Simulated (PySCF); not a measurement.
```xyz
21

C    -2.7663    0.2057   -1.0687
C    -1.5870   -0.4470   -0.3593
C    -1.0954    0.3977    0.8135
C     0.1383   -0.2181    1.4820
N     1.2803   -0.1986    0.6107
C     2.0998    0.8418    0.3608
C     3.0112    0.4181   -0.5783
C     2.6488   -0.9098   -0.8381
N     1.6033   -1.2628   -0.1152
H    -3.1042   -0.4148   -1.8948
H    -3.5979    0.3441   -0.3809
H    -2.4846    1.1794   -1.4639
H    -1.8822   -1.4319    0.0081
H    -0.7687   -0.5935   -1.0663
H    -1.8878    0.4881    1.5590
H    -0.8480    1.4025    0.4623
H     0.3839    0.3314    2.3956
H    -0.0589   -1.2627    1.7323
H     1.9865    1.7824    0.8618
H     3.8171    0.9750   -1.0103
H     3.1027   -1.6099   -1.5109
```

Geometry: GFN2-xTB.

These are results of PySCF 2.14.0, PBE0/pcSseg-1, SCF density, gas phase, non-relativistic, not measurements.

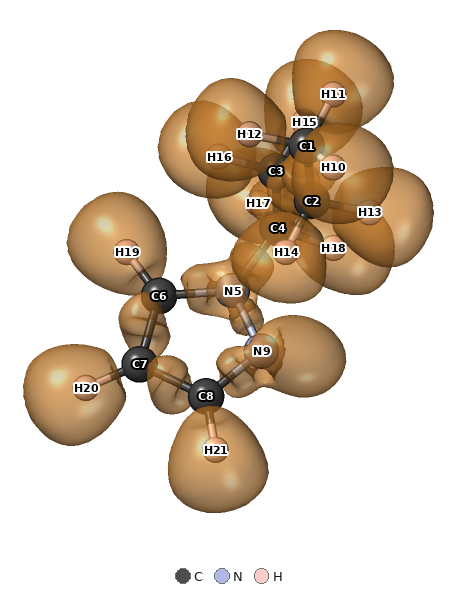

C7H12N2 (n-butylpyrazole). Isosurface of the electron localisation function at 0.75 (orange), seen at an oblique angle. Core shells and regions of very low density are left out.

**What do the ELF domains correspond to?**

The ELF exceeds this value in five regions between bonded C–C atoms (shared pairs), twelve regions around hydrogen nuclei and two regions on N in which the atom's valence shell and bonds are merged.

Values along some short contacts:
C–N (1.32 Å): the ELF peaks at about 0.90 between the atoms (a covalent bond). N–N (1.33 Å): the ELF peaks at about 0.90 between the atoms: a covalent bond.

The PBE0/pcSseg-1 NMR shielding run behind this (21 atoms in its input) took 2.1 min of wall time on one thread (processor not recorded).
